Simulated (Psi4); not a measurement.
**CH6Si: field calculation**

The run: field calculation of CH6Si, SMILES [H][Si]([H])([H])C. Method and program: wB97X-3c/vDZP, RKS, core potentials vDZP, in an applied electric field (Psi4 1.11).

The geometry comes from this level: GFN2-xTB.

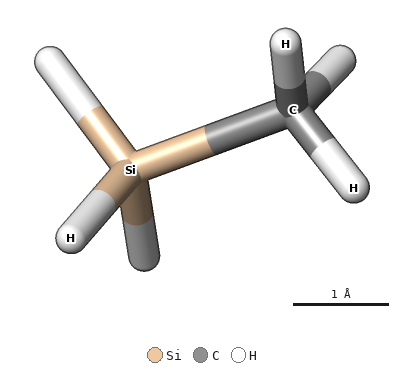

The structure as given in the input (stick view, seen at a tilt). Bond lengths as drawn: C–H 1.09 Å, C–Si 1.90 Å and H–Si 1.47 Å.

### Summary

```json
{"quantity": "outcome", "value": "converged"}
{"quantity": "total energy", "value": "−13.228309 hartree"}
{"quantity": "dispersion energy", "value": "−0.004680 hartree"}
{"quantity": "basis functions", "value": "56"}
{"quantity": "HOMO", "value": "−11.72 eV"}
{"quantity": "LUMO", "value": "1.94 eV"}
{"quantity": "dipole moment", "value": "0.08 D"}
{"quantity": "hardware", "value": "1 thread of Intel Xeon (Sapphire Rapids), 64 GiB of memory available, shared host"}
{"quantity": "wall time", "value": "8.7 s"}
{"quantity": "peak memory", "value": "0.53 GiB"}
```

### The input (job.inp)
```
memory 1600 mb

molecule m {
  Si
  C 1 1.895436
  H 2 1.086394 1 111.29143
  H 2 1.086632 3 107.54882 1 122.15115
  H 2 1.086511 3 107.62586 4 115.69293
  H 1 1.465252 2 109.57601 3 178.42477
  H 1 1.465133 6 109.38666 2 120.11258
  H 1 1.465137 7 109.36322 6 -119.77557
  symmetry c1
  no_reorient
  no_com
}

set globals {
  scf_type       disk_df
  perturb_h      true
  perturb_with   dipole
  perturb_dipole [-0.0, -0.0, 0.005]
}

result, w = energy('wb97x-3c', return_wfn=True)
```

Command:
```bash
psi4 job.inp job.out -n 1
```

### Output
```
Psi4 1.11 release

   => Loading Basis Set <=

    Name: VDZP
    Role: ORBITAL
    Keyword: BASIS

    !!!  WARNING: ECP capability is in beta. Please check occupations closely.  !!!

   => WB97X3C: Empirical Dispersion <=

        a1 =       0.246400
        a2 =       4.737000
       alp =      16.000000
        s6 =       1.000000
        s8 =       0.000000
        s9 =       1.000000
        ga =       3.000000
        gc =       2.000000
        wf =       6.000000

         ---------------------------------------------------------
                                   SCF
                              RKS Reference
                        1 Threads,   1525 MiB Core
         ---------------------------------------------------------

  ==> Geometry <==

    Molecular point group: c1
    Full point group: C1

    Geometry (in Angstrom), charge = 0, multiplicity = 1:

       Center              X                  Y                   Z               Mass
    ------------   -----------------  -----------------  -----------------  -----------------
         SI           0.000013570351     0.000014719267    -0.612402359726    27.976926534650
         C            0.000013570351     0.000014719267     1.283033640274    12.000000000000
         H            0.000013570351    -1.012228056174     1.677516196039     1.007825032230
         H           -0.877164188324     0.505491029631     1.677776572788     1.007825032230
         H            0.876674036403     0.506673529997     1.677076061713     1.007825032230
         H           -0.037937239651     1.380050244436    -1.103345440742     1.007825032230
         H           -1.176090672586    -0.723138137281    -1.102752707436     1.007825032230
         H            1.213966204995    -0.657432472931    -1.103023006541     1.007825032230

  Running in c1 symmetry.

  Rotational constants: A =      1.90231  B =      0.35972  C =      0.35971 [cm^-1]
  Rotational constants: A =  57029.89395  B =  10784.22912  C =  10783.85704 [MHz]
  Nuclear repulsion =   22.572125688944237

  Charge       = 0
  Multiplicity = 1
  Electrons    = 14
  Nalpha       = 7
  Nbeta        = 7

  ==> Algorithm <==

  SCF Algorithm Type is DISK_DF.
  DIIS enabled.
  MOM disabled.
  Fractional occupation disabled.
  Guess Type is SAD.
  Energy threshold   = 1.00e-06
  Density threshold  = 1.00e-06
  Integral threshold = 1.00e-12

  ==> Primary Basis <==

  Basis Set: VDZP
    Blend: VDZP
    Number of shells: 28
    Number of basis functions: 56
    Number of Cartesian functions: 58
    Spherical Harmonics?: true
    Max angular momentum: 2

  Core potential: VDZP
    Number of shells: 8
    Number of ECP primitives: 8
    Number of ECP core electrons: 12
    Max angular momentum: 3

  ==> DFT Potential <==

   => LibXC <=

    Version 7.1.2

   => Composite Functional: WB97X3C <=

    Deriv               =              1
    GGA                 =           TRUE
    Meta                =          FALSE

    Exchange Hybrid     =           TRUE
    MP2 Hybrid          =          FALSE

   => Exchange-Correlation Functionals <=

    1.0000   wB97X-V range-separated functional

   => Exact (HF) Exchange <=

    0.8330            HF,LR [omega = 0.3000]
    0.1670               HF

   => LibXC Density Thresholds  <==

    XC_HYB_GGA_XC_WB97X_V:  1.00E-14

   => Molecular Quadrature <=

    Radial Scheme          =       TREUTLER
    Pruning Scheme         =           NONE
    Nuclear Scheme         =       TREUTLER

    Blocking Scheme        =         OCTREE
    BS radius alpha        =              1
    Pruning alpha          =              1
    Radial Points          =             75
    Spherical Points       =            302
    Total Points           =         174439
    Total Blocks           =           1369
    Max Points             =            256
    Max Functions          =             56
    Weights Tolerance      =       1.00E-15

   => Loading Basis Set <=

    Name: (VDZP AUX)
    Role: JKFIT
    Keyword: DF_BASIS_SCF

  ==> Integral Setup <==

  ==> DiskDFJK: Density-Fitted J/K Matrices <==

    J tasked:                  Yes
    K tasked:                  Yes
    wK tasked:                 Yes
    Omega:               3.000E-01
    Integrals threads:           1
    Memory [MiB]:              850
    Algorithm:                Core
    Integral Cache:           NONE
    Schwarz Cutoff:          1E-12
    Fitting Condition:       1E-10

   => Auxiliary Basis Set <=

  Basis Set: (VDZP AUX)
    Blend: DEF2-UNIVERSAL-JKFIT
    Number of shells: 99
    Number of basis functions: 311
    Number of Cartesian functions: 364
    Spherical Harmonics?: true
    Max angular momentum: 4

  Cached 100.0% of DFT collocation blocks in 0.287 [GiB].

  Perturbing V by 0.005000 mu(z).
  Minimum eigenvalue in the overlap matrix is 3.2939455771E-03.
  Reciprocal condition number of the overlap matrix is 4.9577448798E-04.
    Using symmetric orthogonalization.

  ==> Pre-Iterations <==

  SCF Guess: Superposition of Atomic Densities via on-the-fly atomic UHF (no occupation information).

   -------------------------
    Irrep   Nso     Nmo
   -------------------------
     A         56      56
   -------------------------
    Total      56      56
   -------------------------

  ==> Iterations <==

                           Total Energy        Delta E     RMS |[F,P]|

   @DF-RKS iter SAD:   -12.38920481532992   -1.23892e+01   0.00000e+00
   @DF-RKS iter   1:   -13.07705160790122   -6.87847e-01   9.30482e-03 ADIIS/DIIS
   @DF-RKS iter   2:   -13.15542427908935   -7.83727e-02   6.31928e-03 ADIIS/DIIS
   @DF-RKS iter   3:   -13.22792218624136   -7.24979e-02   3.51068e-04 ADIIS/DIIS
   @DF-RKS iter   4:   -13.22830188499018   -3.79699e-04   3.44415e-05 DIIS
   @DF-RKS iter   5:   -13.22830841475890   -6.52977e-06   6.44792e-06 DIIS
   @DF-RKS iter   6:   -13.22830864621977   -2.31461e-07   1.09951e-06 DIIS
   @DF-RKS iter   7:   -13.22830865161611   -5.39633e-09   2.53140e-07 DIIS
  Energy and wave function converged.

  ==> Post-Iterations <==

   Electrons on quadrature grid:
      Ntotal   =   14.0000075692 ; deviation = 7.569e-06

    Orbital Energies [Eh]
    ---------------------

    Doubly Occupied:

       1A     -0.844206     2A     -0.650887     3A     -0.530002
       4A     -0.529840     5A     -0.438000     6A     -0.437975
       7A     -0.430593

    Virtual:

       8A      0.071381     9A      0.114601    10A      0.114643
      11A      0.132376    12A      0.146929    13A      0.152024
      14A      0.152062    15A      0.225865    16A      0.225886
      17A      0.326186    18A      0.362727    19A      0.362770
      20A      0.479007    21A      0.497984    22A      0.501923
      23A      0.501987    24A      0.553090    25A      0.553130
      26A      0.584037    27A      0.584085    28A      0.641137
      29A      0.878696    30A      0.878708    31A      0.924265
      32A      0.980887    33A      0.981004    34A      1.030089
      35A      1.223889    36A      1.223965    37A      1.301937
      38A      1.334691    39A      1.417996    40A      1.439250
      41A      1.439366    42A      1.626144    43A      1.626491
      44A      1.806346    45A      1.820932    46A      1.821318
      47A      1.908092    48A      2.115866    49A      2.115977
      50A      2.294063    51A      2.450414    52A      2.450904
      53A      2.674136    54A      2.674630    55A      3.203858
      56A      3.738478

    Final Occupation by Irrep:
              A
    DOCC [     7 ]
    NA   [     7 ]
    NB   [     7 ]

  @DF-RKS Final Energy:   -13.22830865161611

   => Energetics <=

    Nuclear Repulsion Energy =             22.5721256889442365
    One-Electron Energy =                 -62.3821118821891432
    Two-Electron Energy =                  29.2411423931722183
    DFT Exchange-Correlation Energy =      -2.6547851532030453
    Empirical Dispersion Energy =          -0.0046796983403684
    VV10 Nonlocal Energy =                  0.0000000000000000
    Total Energy =                        -13.2283086516161053

Computation Completed

Properties will be evaluated at   0.000000,   0.000000,   0.000000 [a0]

Properties computed using the SCF density matrix

 Multipole Moments:

 ------------------------------------------------------------------------------------
     Multipole            Electronic (a.u.)      Nuclear  (a.u.)        Total (a.u.)
 ------------------------------------------------------------------------------------

 L = 1.  Multiply by 2.5417464519 to convert [e a0] to [Debye]
 Dipole X            :          0.0008351           -0.0008121            0.0000231
 Dipole Y            :          0.0010560           -0.0008808            0.0001752
 Dipole Z            :         -8.2944314            8.3257040            0.0312725
 Magnitude           :                                                    0.0312730

 ------------------------------------------------------------------------------------

	total time  =          6 seconds =       0.10 minutes

    Psi4 run time: 0:00:06.79
```

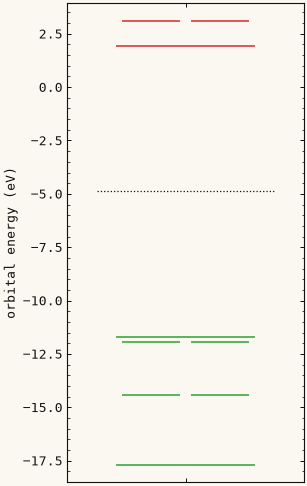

Orbital energies near the frontier; the dotted line parts filled from empty levels, and levels within 0.02 eV of each other stand side by side. Highest filled −11.72 eV, lowest empty 1.94 eV, 13.66 eV apart.
